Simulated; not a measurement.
Molecular dynamics of C₂H₇BOSi₂ (part 1 of 3)

System: C₂H₇BOSi₂.
Method: RKS PBE0/STO-3G.

It belongs to a series of runs on one base structure; here: dynamics from the last frame of an earlier run.

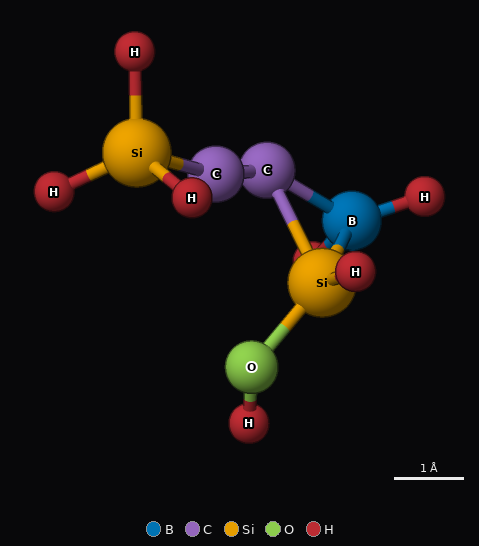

Fig. 1: The structure as given in the input (ball-and-stick view, seen at a tilt).

## Input
```yaml
crystal:
  periodic: [false, false, false]
  atoms:
    - { symbol: B, position_ang: [0.061932, -1.427645, 1.731768] }
    - { symbol: C, position_ang: [-0.54462, -0.953019, 0.301427] }
    - { symbol: C, position_ang: [-0.652022, 0.023213, -0.483183] }
    - { symbol: Si, position_ang: [-0.858801, 1.190687, -1.929329] }
    - { symbol: Si, position_ang: [0.508243, 0.415509, 1.354786] }
    - { symbol: O, position_ang: [-0.211155, 1.871077, 1.659179] }
    - { symbol: H, position_ang: [0.881088, -2.168903, 1.973568] }
    - { symbol: H, position_ang: [-0.996969, -1.526237, 2.529633] }
    - { symbol: H, position_ang: [-2.065464, 1.798175, -1.799384] }
    - { symbol: H, position_ang: [0.370791, 2.074123, -1.739274] }
    - { symbol: H, position_ang: [-0.744031, 0.314092, -3.104521] }
    - { symbol: H, position_ang: [1.679905, 1.086712, 0.640921] }
    - { symbol: H, position_ang: [-0.600529, 2.025311, 2.580438] }
basis:
  gaussian: { orbitals: STO-3G }
hamiltonian:
  xc: pbe0
md:
  timestep: 1.0
  n_steps: 250
  ensemble: nve
  temperature: 200.0
  initial_velocities: maxwell_boltzmann
  seed: 879433
  masses: [{ species: H, mass: 2.014 }]
```

Run on 1 thread of Arm Neoverse V2, 24 GiB of memory available, shared host.

Run as:
```bash
dft run input.yaml --threads 1 --pin off --max-ram 2048MiB --backend cpu --events-out ev --progress --plain --runs-dir out
```

## Log
```
Engine: dft, aarch64-unknown-linux-gnu
Functional definition: PBE0
  parameter a = 0.25
  parameter kappa = 0.804
  parameter beta = 0.06672455060314922
  exchange = (1 - a)*pbe_x(kappa = kappa, mu = beta*pi^2/3) + a*exact_x
  correlation = pbe_c(beta = beta)
637 factors; integrals over basis functions are off by at most 1.4e-5 eV
mean field evaluation 1: about -20404.0684 eV, gradient 2.8e1 eV
mean field evaluation 2: about -20404.1343 eV, gradient 3.0e1 eV
mean field evaluation 4: about -20406.8315 eV, gradient 1.5e0 eV
mean field evaluation 8: about -20406.7535 eV, gradient 6.3e-2 eV
mean field -20406.75348675 eV, -749.9343584436 hartree, gradient 9.5e-6 eV, S^2 0.000000; 0 other end points of the search recorded, 0 dependent functions left out
the calculation of the forces begins
reference -20406.75350644 eV, -749.9343591672 hartree; 30, 30 occupied and 15, 15 virtual orbitals, 637 factors
md step     0: t =     0.00 fs  T =   200.0 K  F+E_penalty+E_count = -20406.75348675 eV  E_kin = 0.284372 eV  conserved = -20406.46911475 eV  (24 SCF iters)
these checks for a lower state are left out or cut short: starts, cluster_reference, orbital_swaps, neighbouring_geometries, increment
637 factors; integrals over basis functions are off by at most 1.4e-5 eV
mean field evaluation 16: about -20406.9903 eV, gradient 8.9e-1 eV
mean field -20406.90806650 eV, -749.9400391446 hartree, gradient 1.8e-5 eV, S^2 0.000000; 0 other end points of the search recorded, 0 dependent functions left out
the calculation of the forces begins
reference -20406.90808621 eV, -749.9400398693 hartree; 30, 30 occupied and 15, 15 virtual orbitals, 637 factors
md step     1: t =     1.00 fs  T =   304.9 K  F+E_penalty+E_count = -20406.90806650 eV  E_kin = 0.433569 eV  conserved = -20406.47449790 eV  (28 SCF iters)
[... from here on the SCF iterations and repeated set-up lines of each step are left out, up to the last step ...]
md step     2: t =     2.00 fs  T =   440.1 K  F+E_penalty+E_count = -20407.10512479 eV  E_kin = 0.625725 eV  conserved = -20406.47940003 eV  (28 SCF iters)
md step     3: t =     3.00 fs  T =   551.2 K  F+E_penalty+E_count = -20407.26638584 eV  E_kin = 0.783726 eV  conserved = -20406.48266030 eV  (28 SCF iters)
md step     4: t =     4.00 fs  T =   602.2 K  F+E_penalty+E_count = -20407.34047579 eV  E_kin = 0.856299 eV  conserved = -20406.48417713 eV  (28 SCF iters)
md step     5: t =     5.00 fs  T =   580.7 K  F+E_penalty+E_count = -20407.30873093 eV  E_kin = 0.825625 eV  conserved = -20406.48310618 eV  (28 SCF iters)
md step     6: t =     6.00 fs  T =   507.9 K  F+E_penalty+E_count = -20407.19966076 eV  E_kin = 0.722174 eV  conserved = -20406.47748682 eV  (28 SCF iters)
md step     7: t =     7.00 fs  T =   453.1 K  F+E_penalty+E_count = -20407.11257655 eV  E_kin = 0.644212 eV  conserved = -20406.46836458 eV  (28 SCF iters)
md step     8: t =     8.00 fs  T =   506.8 K  F+E_penalty+E_count = -20407.18654554 eV  E_kin = 0.720583 eV  conserved = -20406.46596238 eV  (28 SCF iters)
md step     9: t =     9.00 fs  T =   684.7 K  F+E_penalty+E_count = -20407.45100963 eV  E_kin = 0.973496 eV  conserved = -20406.47751360 eV  (28 SCF iters)
md step    10: t =    10.00 fs  T =   876.4 K  F+E_penalty+E_count = -20407.73691436 eV  E_kin = 1.246183 eV  conserved = -20406.49073123 eV  (28 SCF iters)
md step    11: t =    11.00 fs  T =   951.1 K  F+E_penalty+E_count = -20407.84494221 eV  E_kin = 1.352269 eV  conserved = -20406.49267315 eV  (28 SCF iters)
md step    12: t =    12.00 fs  T =   878.2 K  F+E_penalty+E_count = -20407.73383566 eV  E_kin = 1.248638 eV  conserved = -20406.48519812 eV  (28 SCF iters)
md step    13: t =    13.00 fs  T =   724.4 K  F+E_penalty+E_count = -20407.50682695 eV  E_kin = 1.029975 eV  conserved = -20406.47685200 eV  (28 SCF iters)
md step    14: t =    14.00 fs  T =   575.0 K  F+E_penalty+E_count = -20407.28998776 eV  E_kin = 0.817529 eV  conserved = -20406.47245840 eV  (28 SCF iters)
md step    15: t =    15.00 fs  T =   481.5 K  F+E_penalty+E_count = -20407.15574585 eV  E_kin = 0.684692 eV  conserved = -20406.47105338 eV  (28 SCF iters)
md step    16: t =    16.00 fs  T =   461.3 K  F+E_penalty+E_count = -20407.12728534 eV  E_kin = 0.655854 eV  conserved = -20406.47143154 eV  (28 SCF iters)
md step    17: t =    17.00 fs  T =   506.8 K  F+E_penalty+E_count = -20407.19468672 eV  E_kin = 0.720528 eV  conserved = -20406.47415913 eV  (25 SCF iters)
md step    18: t =    18.00 fs  T =   585.4 K  F+E_penalty+E_count = -20407.31140178 eV  E_kin = 0.832411 eV  conserved = -20406.47899079 eV  (28 SCF iters)
md step    19: t =    19.00 fs  T =   645.0 K  F+E_penalty+E_count = -20407.40109865 eV  E_kin = 0.917055 eV  conserved = -20406.48404324 eV  (29 SCF iters)
md step    20: t =    20.00 fs  T =   634.8 K  F+E_penalty+E_count = -20407.38877386 eV  E_kin = 0.902531 eV  conserved = -20406.48624269 eV  (29 SCF iters)
md step    21: t =    21.00 fs  T =   539.8 K  F+E_penalty+E_count = -20407.24972612 eV  E_kin = 0.767526 eV  conserved = -20406.48219979 eV  (29 SCF iters)
md step    22: t =    22.00 fs  T =   409.5 K  F+E_penalty+E_count = -20407.05527589 eV  E_kin = 0.582205 eV  conserved = -20406.47307057 eV  (28 SCF iters)
md step    23: t =    23.00 fs  T =   335.1 K  F+E_penalty+E_count = -20406.94461656 eV  E_kin = 0.476424 eV  conserved = -20406.46819259 eV  (28 SCF iters)
md step    24: t =    24.00 fs  T =   363.8 K  F+E_penalty+E_count = -20406.99071326 eV  E_kin = 0.517322 eV  conserved = -20406.47339081 eV  (28 SCF iters)
md step    25: t =    25.00 fs  T =   451.4 K  F+E_penalty+E_count = -20407.12289850 eV  E_kin = 0.641877 eV  conserved = -20406.48102102 eV  (28 SCF iters)
md step    26: t =    26.00 fs  T =   526.9 K  F+E_penalty+E_count = -20407.23119593 eV  E_kin = 0.749110 eV  conserved = -20406.48208625 eV  (28 SCF iters)
md step    27: t =    27.00 fs  T =   573.5 K  F+E_penalty+E_count = -20407.29364044 eV  E_kin = 0.815411 eV  conserved = -20406.47822969 eV  (28 SCF iters)
md step    28: t =    28.00 fs  T =   617.4 K  F+E_penalty+E_count = -20407.35576274 eV  E_kin = 0.877917 eV  conserved = -20406.47784621 eV  (28 SCF iters)
md step    29: t =    29.00 fs  T =   659.1 K  F+E_penalty+E_count = -20407.41873964 eV  E_kin = 0.937142 eV  conserved = -20406.48159785 eV  (28 SCF iters)
md step    30: t =    30.00 fs  T =   665.2 K  F+E_penalty+E_count = -20407.42831145 eV  E_kin = 0.945790 eV  conserved = -20406.48252122 eV  (28 SCF iters)
md step    31: t =    31.00 fs  T =   624.6 K  F+E_penalty+E_count = -20407.36673915 eV  E_kin = 0.888165 eV  conserved = -20406.47857451 eV  (28 SCF iters)
md step    32: t =    32.00 fs  T =   571.1 K  F+E_penalty+E_count = -20407.28590070 eV  E_kin = 0.812083 eV  conserved = -20406.47381726 eV  (28 SCF iters)
md step    33: t =    33.00 fs  T =   548.8 K  F+E_penalty+E_count = -20407.25274987 eV  E_kin = 0.780279 eV  conserved = -20406.47247115 eV  (28 SCF iters)
md step    34: t =    34.00 fs  T =   571.9 K  F+E_penalty+E_count = -20407.28805270 eV  E_kin = 0.813141 eV  conserved = -20406.47491197 eV  (28 SCF iters)
md step    35: t =    35.00 fs  T =   620.5 K  F+E_penalty+E_count = -20407.35991977 eV  E_kin = 0.882210 eV  conserved = -20406.47770993 eV  (25 SCF iters)
md step    36: t =    36.00 fs  T =   670.2 K  F+E_penalty+E_count = -20407.43096612 eV  E_kin = 0.952936 eV  conserved = -20406.47803044 eV  (28 SCF iters)
md step    37: t =    37.00 fs  T =   715.4 K  F+E_penalty+E_count = -20407.49529154 eV  E_kin = 1.017155 eV  conserved = -20406.47813653 eV  (28 SCF iters)
md step    38: t =    38.00 fs  T =   749.2 K  F+E_penalty+E_count = -20407.54705405 eV  E_kin = 1.065265 eV  conserved = -20406.48178918 eV  (28 SCF iters)
md step    39: t =    39.00 fs  T =   737.1 K  F+E_penalty+E_count = -20407.53403602 eV  E_kin = 1.047986 eV  conserved = -20406.48604996 eV  (28 SCF iters)
md step    40: t =    40.00 fs  T =   645.6 K  F+E_penalty+E_count = -20407.40183174 eV  E_kin = 0.918004 eV  conserved = -20406.48382746 eV  (28 SCF iters)
md step    41: t =    41.00 fs  T =   505.8 K  F+E_penalty+E_count = -20407.19301236 eV  E_kin = 0.719246 eV  conserved = -20406.47376615 eV  (28 SCF iters)
md step    42: t =    42.00 fs  T =   417.9 K  F+E_penalty+E_count = -20407.05967589 eV  E_kin = 0.594209 eV  conserved = -20406.46546696 eV  (28 SCF iters)
md step    43: t =    43.00 fs  T =   457.6 K  F+E_penalty+E_count = -20407.12056527 eV  E_kin = 0.650705 eV  conserved = -20406.46986046 eV  (28 SCF iters)
md step    44: t =    44.00 fs  T =   584.2 K  F+E_penalty+E_count = -20407.31210513 eV  E_kin = 0.830586 eV  conserved = -20406.48151906 eV  (29 SCF iters)
md step    45: t =    45.00 fs  T =   683.3 K  F+E_penalty+E_count = -20407.45961411 eV  E_kin = 0.971523 eV  conserved = -20406.48809148 eV  (29 SCF iters)
md step    46: t =    46.00 fs  T =   678.8 K  F+E_penalty+E_count = -20407.45210165 eV  E_kin = 0.965176 eV  conserved = -20406.48692541 eV  (28 SCF iters)
md step    47: t =    47.00 fs  T =   572.7 K  F+E_penalty+E_count = -20407.29580123 eV  E_kin = 0.814342 eV  conserved = -20406.48145890 eV  (28 SCF iters)
md step    48: t =    48.00 fs  T =   419.3 K  F+E_penalty+E_count = -20407.07095471 eV  E_kin = 0.596162 eV  conserved = -20406.47479276 eV  (29 SCF iters)
md step    49: t =    49.00 fs  T =   290.4 K  F+E_penalty+E_count = -20406.88195786 eV  E_kin = 0.412859 eV  conserved = -20406.46909860 eV  (29 SCF iters)
md step    50: t =    50.00 fs  T =   248.1 K  F+E_penalty+E_count = -20406.81917707 eV  E_kin = 0.352762 eV  conserved = -20406.46641521 eV  (28 SCF iters)
md step    51: t =    51.00 fs  T =   320.7 K  F+E_penalty+E_count = -20406.92454917 eV  E_kin = 0.456061 eV  conserved = -20406.46848850 eV  (29 SCF iters)
md step    52: t =    52.00 fs  T =   484.4 K  F+E_penalty+E_count = -20407.16435580 eV  E_kin = 0.688681 eV  conserved = -20406.47567479 eV  (29 SCF iters)
md step    53: t =    53.00 fs  T =   662.0 K  F+E_penalty+E_count = -20407.42670287 eV  E_kin = 0.941257 eV  conserved = -20406.48544620 eV  (25 SCF iters)
md step    54: t =    54.00 fs  T =   753.9 K  F+E_penalty+E_count = -20407.56437562 eV  E_kin = 1.071917 eV  conserved = -20406.49245885 eV  (28 SCF iters)
md step    55: t =    55.00 fs  T =   696.5 K  F+E_penalty+E_count = -20407.48059389 eV  E_kin = 0.990347 eV  conserved = -20406.49024648 eV  (28 SCF iters)
md step    56: t =    56.00 fs  T =   526.9 K  F+E_penalty+E_count = -20407.22564007 eV  E_kin = 0.749143 eV  conserved = -20406.47649744 eV  (28 SCF iters)
md step    57: t =    57.00 fs  T =   386.8 K  F+E_penalty+E_count = -20407.01330358 eV  E_kin = 0.550016 eV  conserved = -20406.46328794 eV  (28 SCF iters)
md step    58: t =    58.00 fs  T =   401.3 K  F+E_penalty+E_count = -20407.03665266 eV  E_kin = 0.570633 eV  conserved = -20406.46601937 eV  (28 SCF iters)
md step    59: t =    59.00 fs  T =   550.5 K  F+E_penalty+E_count = -20407.26054038 eV  E_kin = 0.782800 eV  conserved = -20406.47774035 eV  (28 SCF iters)
md step    60: t =    60.00 fs  T =   718.3 K  F+E_penalty+E_count = -20407.50676809 eV  E_kin = 1.021379 eV  conserved = -20406.48538929 eV  (28 SCF iters)
md step    61: t =    61.00 fs  T =   812.4 K  F+E_penalty+E_count = -20407.64227484 eV  E_kin = 1.155108 eV  conserved = -20406.48716678 eV  (28 SCF iters)
md step    62: t =    62.00 fs  T =   802.1 K  F+E_penalty+E_count = -20407.62573616 eV  E_kin = 1.140482 eV  conserved = -20406.48525430 eV  (28 SCF iters)
md step    63: t =    63.00 fs  T =   704.0 K  F+E_penalty+E_count = -20407.48179061 eV  E_kin = 1.001040 eV  conserved = -20406.48075107 eV  (28 SCF iters)
md step    64: t =    64.00 fs  T =   567.3 K  F+E_penalty+E_count = -20407.28112355 eV  E_kin = 0.806600 eV  conserved = -20406.47452348 eV  (28 SCF iters)
md step    65: t =    65.00 fs  T =   459.3 K  F+E_penalty+E_count = -20407.12193039 eV  E_kin = 0.653104 eV  conserved = -20406.46882596 eV  (28 SCF iters)
md step    66: t =    66.00 fs  T =   439.6 K  F+E_penalty+E_count = -20407.09208308 eV  E_kin = 0.624994 eV  conserved = -20406.46708875 eV  (28 SCF iters)
md step    67: t =    67.00 fs  T =   524.4 K  F+E_penalty+E_count = -20407.21708318 eV  E_kin = 0.745645 eV  conserved = -20406.47143814 eV  (29 SCF iters)
md step    68: t =    68.00 fs  T =   668.1 K  F+E_penalty+E_count = -20407.43027922 eV  E_kin = 0.949939 eV  conserved = -20406.48034036 eV  (28 SCF iters)
md step    69: t =    69.00 fs  T =   781.3 K  F+E_penalty+E_count = -20407.59944343 eV  E_kin = 1.110963 eV  conserved = -20406.48848059 eV  (28 SCF iters)
md step    70: t =    70.00 fs  T =   789.6 K  F+E_penalty+E_count = -20407.61124627 eV  E_kin = 1.122675 eV  conserved = -20406.48857096 eV  (28 SCF iters)
md step    71: t =    71.00 fs  T =   702.6 K  F+E_penalty+E_count = -20407.47744559 eV  E_kin = 0.998988 eV  conserved = -20406.47845772 eV  (25 SCF iters)
md step    72: t =    72.00 fs  T =   618.4 K  F+E_penalty+E_count = -20407.34997418 eV  E_kin = 0.879340 eV  conserved = -20406.47063438 eV  (28 SCF iters)
md step    73: t =    73.00 fs  T =   608.9 K  F+E_penalty+E_count = -20407.34146510 eV  E_kin = 0.865793 eV  conserved = -20406.47567210 eV  (28 SCF iters)
md step    74: t =    74.00 fs  T =   636.5 K  F+E_penalty+E_count = -20407.38736550 eV  E_kin = 0.905063 eV  conserved = -20406.48230275 eV  (28 SCF iters)
md step    75: t =    75.00 fs  T =   636.7 K  F+E_penalty+E_count = -20407.38683079 eV  E_kin = 0.905316 eV  conserved = -20406.48151441 eV  (28 SCF iters)
md step    76: t =    76.00 fs  T =   603.0 K  F+E_penalty+E_count = -20407.33511960 eV  E_kin = 0.857389 eV  conserved = -20406.47773066 eV  (27 SCF iters)
md step    77: t =    77.00 fs  T =   564.3 K  F+E_penalty+E_count = -20407.27805918 eV  E_kin = 0.802326 eV  conserved = -20406.47573271 eV  (28 SCF iters)
md step    78: t =    78.00 fs  T =   540.0 K  F+E_penalty+E_count = -20407.24347365 eV  E_kin = 0.767847 eV  conserved = -20406.47562693 eV  (28 SCF iters)
md step    79: t =    79.00 fs  T =   532.1 K  F+E_penalty+E_count = -20407.23273990 eV  E_kin = 0.756543 eV  conserved = -20406.47619652 eV  (28 SCF iters)
md step    80: t =    80.00 fs  T =   533.9 K  F+E_penalty+E_count = -20407.23605249 eV  E_kin = 0.759124 eV  conserved = -20406.47692833 eV  (28 SCF iters)
md step    81: t =    81.00 fs  T =   537.5 K  F+E_penalty+E_count = -20407.24159446 eV  E_kin = 0.764220 eV  conserved = -20406.47737493 eV  (29 SCF iters)
md step    82: t =    82.00 fs  T =   538.0 K  F+E_penalty+E_count = -20407.24246527 eV  E_kin = 0.764908 eV  conserved = -20406.47755694 eV  (28 SCF iters)
md step    83: t =    83.00 fs  T =   532.7 K  F+E_penalty+E_count = -20407.23608332 eV  E_kin = 0.757494 eV  conserved = -20406.47858906 eV  (28 SCF iters)
md step    84: t =    84.00 fs  T =   514.4 K  F+E_penalty+E_count = -20407.21147866 eV  E_kin = 0.731342 eV  conserved = -20406.48013701 eV  (28 SCF iters)
md step    85: t =    85.00 fs  T =   479.5 K  F+E_penalty+E_count = -20407.15962002 eV  E_kin = 0.681774 eV  conserved = -20406.47784589 eV  (28 SCF iters)
md step    86: t =    86.00 fs  T =   464.1 K  F+E_penalty+E_count = -20407.13044002 eV  E_kin = 0.659860 eV  conserved = -20406.47057984 eV  (29 SCF iters)
md step    87: t =    87.00 fs  T =   534.7 K  F+E_penalty+E_count = -20407.23006447 eV  E_kin = 0.760228 eV  conserved = -20406.46983634 eV  (28 SCF iters)
md step    88: t =    88.00 fs  T =   690.0 K  F+E_penalty+E_count = -20407.46203766 eV  E_kin = 0.981026 eV  conserved = -20406.48101151 eV  (28 SCF iters)
md step    89: t =    89.00 fs  T =   825.1 K  F+E_penalty+E_count = -20407.66329184 eV  E_kin = 1.173176 eV  conserved = -20406.49011616 eV  (24 SCF iters)
md step    90: t =    90.00 fs  T =   845.9 K  F+E_penalty+E_count = -20407.69111421 eV  E_kin = 1.202713 eV  conserved = -20406.48840142 eV  (29 SCF iters)
md step    91: t =    91.00 fs  T =   758.6 K  F+E_penalty+E_count = -20407.55842842 eV  E_kin = 1.078630 eV  conserved = -20406.47979854 eV  (28 SCF iters)
md step    92: t =    92.00 fs  T =   645.1 K  F+E_penalty+E_count = -20407.38849176 eV  E_kin = 0.917228 eV  conserved = -20406.47126329 eV  (28 SCF iters)
md step    93: t =    93.00 fs  T =   591.3 K  F+E_penalty+E_count = -20407.30888766 eV  E_kin = 0.840812 eV  conserved = -20406.46807541 eV  (29 SCF iters)
md step    94: t =    94.00 fs  T =   631.0 K  F+E_penalty+E_count = -20407.36856450 eV  E_kin = 0.897183 eV  conserved = -20406.47138107 eV  (28 SCF iters)
md step    95: t =    95.00 fs  T =   732.1 K  F+E_penalty+E_count = -20407.51881589 eV  E_kin = 1.040961 eV  conserved = -20406.47785516 eV  (28 SCF iters)
md step    96: t =    96.00 fs  T =   827.8 K  F+E_penalty+E_count = -20407.66050248 eV  E_kin = 1.177018 eV  conserved = -20406.48348419 eV  (28 SCF iters)
md step    97: t =    97.00 fs  T =   856.9 K  F+E_penalty+E_count = -20407.70489937 eV  E_kin = 1.218325 eV  conserved = -20406.48657396 eV  (28 SCF iters)
md step    98: t =    98.00 fs  T =   786.3 K  F+E_penalty+E_count = -20407.60467637 eV  E_kin = 1.118033 eV  conserved = -20406.48664325 eV  (28 SCF iters)
md step    99: t =    99.00 fs  T =   622.5 K  F+E_penalty+E_count = -20407.36709121 eV  E_kin = 0.885095 eV  conserved = -20406.48199574 eV  (28 SCF iters)
md step   100: t =   100.00 fs  T =   426.8 K  F+E_penalty+E_count = -20407.07841226 eV  E_kin = 0.606902 eV  conserved = -20406.47150978 eV  (28 SCF iters)
md step   101: t =   101.00 fs  T =   311.3 K  F+E_penalty+E_count = -20406.90541484 eV  E_kin = 0.442588 eV  conserved = -20406.46282713 eV  (28 SCF iters)
md step   102: t =   102.00 fs  T =   354.7 K  F+E_penalty+E_count = -20406.97258910 eV  E_kin = 0.504305 eV  conserved = -20406.46828448 eV  (28 SCF iters)
md step   103: t =   103.00 fs  T =   503.8 K  F+E_penalty+E_count = -20407.19879497 eV  E_kin = 0.716308 eV  conserved = -20406.48248725 eV  (28 SCF iters)
md step   104: t =   104.00 fs  T =   620.1 K  F+E_penalty+E_count = -20407.37187475 eV  E_kin = 0.881631 eV  conserved = -20406.49024342 eV  (28 SCF iters)
md step   105: t =   105.00 fs  T =   615.8 K  F+E_penalty+E_count = -20407.36338165 eV  E_kin = 0.875646 eV  conserved = -20406.48773546 eV  (28 SCF iters)
```

Timing: the PBE0/STO-3G dynamics run behind this (13 atoms in its input) took 11 min on one thread of Arm Neoverse V2. The machine was shared with other jobs. The program was a development build.
